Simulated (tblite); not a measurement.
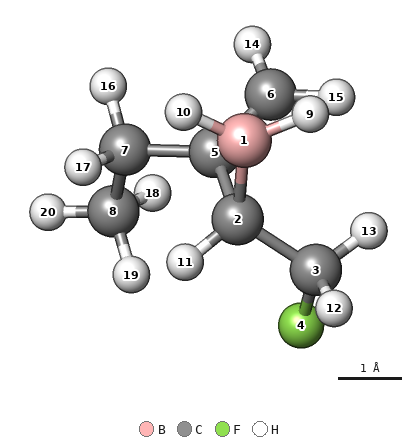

Figure 1. The input geometry (ball-and-stick view, seen at a tilt; atoms are numbered from 1 in the order of the input). Bond lengths as drawn: B–C 1.58 Å, B–H 1.17 Å, C–C 1.34 to 1.53 Å, C–F 1.38 Å and C–H 1.07 to 1.09 Å.

**C$_{6}$H$_{12}$BF: frequency calculation**

System: C$_{6}$H$_{12}$BF.
Method: GFN2-xTB harmonic vibrations, gas phase (tblite 0.8.0).

It belongs to a series of runs on one base structure; here: H on C replaced by CH2F.

### Input file
```
{"job": {"kind": "ir", "xc": "GFN2-xTB", "basis": "xTB"}, "charge": 0, "multiplicity": 1}
B     -1.723055     0.392299     1.065988
C     -1.030490     0.390292    -0.348912
C     -1.585798    -0.495511    -1.442605
F     -0.707370    -0.556700    -2.509447
C      0.112500    -0.175351     0.454821
C      0.046498    -1.387659     1.020587
C      1.307903     0.712726     0.652904
C      2.245538     0.579845    -0.549634
H     -2.509883    -0.430288     1.327266
H     -1.510207     1.262524     1.816821
H     -0.745926     1.346835    -0.784366
H     -2.520016    -0.086728    -1.841193
H     -1.741515    -1.525556    -1.113673
H      0.846125    -1.752850     1.645365
H     -0.753374    -2.081048     0.835062
H      1.842653     0.433123     1.562971
H      0.989091     1.752065     0.749526
H      2.609898    -0.441802    -0.632727
H      1.723946     0.828657    -1.470685
H      3.098335     1.245805    -0.441107
```

The first line tells a small driver script what to run in tblite; the rest is the geometry in Å.

Run on 1 CPU thread, shared host.

Run as:
```bash
OMP_NUM_THREADS=1 python <driver script> task.json out
```

### Output
```
mode    cm-1     km/mol
  1      44.8     10.45
  2      70.5      2.18
  3      82.4      4.06
  4      94.5      2.74
  5     199.5      0.20
  6     220.3      7.19
  7     240.0      1.74
  8     286.5      3.36
  9     394.6      0.24
 10     424.6      5.72
 11     482.0      5.75
 12     538.3     17.41
 13     603.6      6.05
 14     700.8      1.33
 15     774.7     10.69
 16     786.9      5.41
 17     830.3     25.87
 18     840.6     81.64
 19     891.3     25.13
 20     920.9      2.62
 21     961.6      9.05
 22     999.2     77.61
 23    1021.5      7.72
 24    1030.8     25.01
 25    1071.6      1.40
 26    1086.7      5.75
 27    1106.3     19.51
 28    1136.9      4.44
 29    1189.4     65.95
 30    1206.3      4.00
 31    1223.1      9.87
 32    1251.6      8.88
 33    1303.5      3.52
 34    1314.6      1.86
 35    1363.3     10.31
 36    1412.7      1.09
 37    1412.9      1.04
 38    1447.3      0.18
 39    1488.1      0.37
 40    1496.2      3.60
 41    1503.6      3.87
 42    1649.8     19.08
 43    2643.2    102.00
 44    2677.8    121.17
 45    2944.5     36.92
 46    2970.1     22.27
 47    2975.8     31.41
 48    2987.0     24.56
 49    3006.6     39.66
 50    3035.7     44.05
 51    3037.9     33.76
 52    3045.8     18.09
 53    3099.0     18.05
 54    3140.0     27.72
```

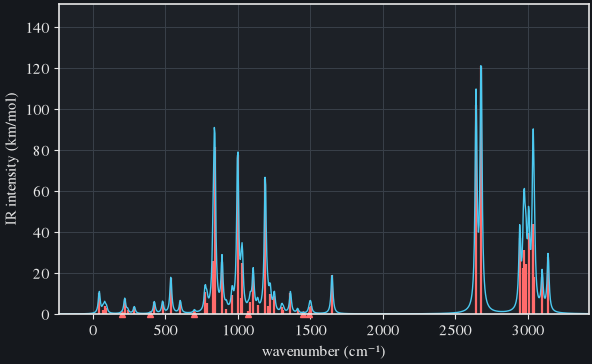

Figure 2. Harmonic infrared spectrum, unscaled: sticks (degenerate modes added up, dark ones marked on the axis) with a Lorentzian envelope of 16 cm⁻¹ full width, scaled to the tallest stick. 54 modes from 45 to 3140 cm⁻¹, none imaginary. The strongest line is at 2678 cm⁻¹ (121 km/mol).

### Results in brief

| quantity | value |
| --- | --- |
| outcome | converged |
| total energy | −677.4224 eV |
| zero-point energy | 103.8830 kcal/mol |
| wall time | 1.1 s |
| peak memory | 0.18 GiB |

Hardware used: one thread of Arm Neoverse N1. The machine was shared with other jobs.
